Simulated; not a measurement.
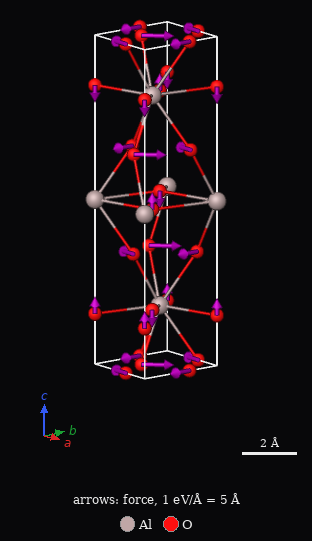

Starting geometry of a crystal of AlO₅ (a generated structure, set up in R32) (coarse preliminary run) with the computed forces as purple arrows. The picture is a ball-and-stick view of the conventional cell (3 times the calculation's cell), seen slightly off an axis. Lengths and directions refer to the drawn axes.

These are results of DFT PBE, scalar-relativistic, plane waves, PAW, not measurements.

Input file:
```yaml
crystal:
  lattice:
    - [2.28229288, 1.31768241, 4.11473818]
    - [-2.28229288, 1.31768241, 4.11473818]
    - [0.0, -2.63536482, 4.11473818]
  atoms:
    - { symbol: Al, position: [0.5, 0.5, 0.5] }
    - { symbol: O, position: [0.61957282, 0.38042718, 0.0], spin: 1.0 }
    - { symbol: O, position: [0.15254025, 0.15254025, 0.15254025], spin: 1.0 }
    - { symbol: O, position: [0.0, 0.61957282, 0.38042718], spin: 1.0 }
    - { symbol: O, position: [0.38042718, 0.0, 0.61957282], spin: 1.0 }
    - { symbol: O, position: [0.84745975, 0.84745975, 0.84745975], spin: 1.0 }
basis:
  ecutwfc: 420
kpoints:
  mp_grid: { grid: [6, 6, 6] }
hamiltonian:
  xc: pbe
scf:
  occupations: { method: gaussian, width: 0.1 }
  lower_state_search: "off"
output:
  forces: true
  stress: true
  eigenvalues: true
  populations: true
magnetization:
  spin_polarized: true
relax:
  adjacent_minimum: "off"
  f_tol: 0.04
  max_steps: 70
  cell: { stress_tol: 0.4 }
```

Command:
```bash
dft run input.yaml --threads 1 --pin off --max-ram 2560MiB --backend cpu --events-out ev --progress --plain --runs-dir out
```

Question: Is this structure relaxed? If not, where do the atoms go?

Answer: It isn't relaxed: the largest force vector, on O atoms, is 0.25 eV/Å. The atoms end up moving mostly along the starting forces (cosine between the two patterns 1.00). After 16 accepted moves (19 points after the start) the energy has fallen by 1257 meV per atom. The largest force component goes from 0.25 to 0.0015 eV/Å. Pressure: −19.77 GPa at the start and 0.06 GPa at the end. The SCF was repeated 3 times at an unchanged geometry on a basis and grid sized afresh for the cell, which shifted the energy by 30.7 meV per atom at most. The largest moves relative to the cell, 0.63 Å, are those of O2, O4 and O5. O2 goes along −a. Al stays in place. The drawn cell changes as follows: a = b 4.565 → 5.258 Å (+15.2 %), c 12.344 → 7.139 Å (−42.2 %); the volume changes by −23.3 %. Near-neighbour distances that change, for instance: Al1–O3 4.289 → 2.181 Å, O2–O3 2.649 → 1.813 Å, Al1–O2 2.503 → 1.929 Å, Al1–O3 (another image) 2.641 → 3.042 Å. New near contacts form: Al1–O3 (4.29 → 2.18 Å), Al1–O6 (4.29 → 2.18 Å). The space group (tolerance 0.01 Å) goes from R32 (No. 155) to R-3m (No. 166).

The PBE cell relaxation behind this (6 atoms in its input) took 12 min (wall time) on one thread of Intel Xeon at 2.5 GHz (Skylake/Cascade Lake), with a peak memory of 0.47 GiB. The host was shared, and the program was a development build.
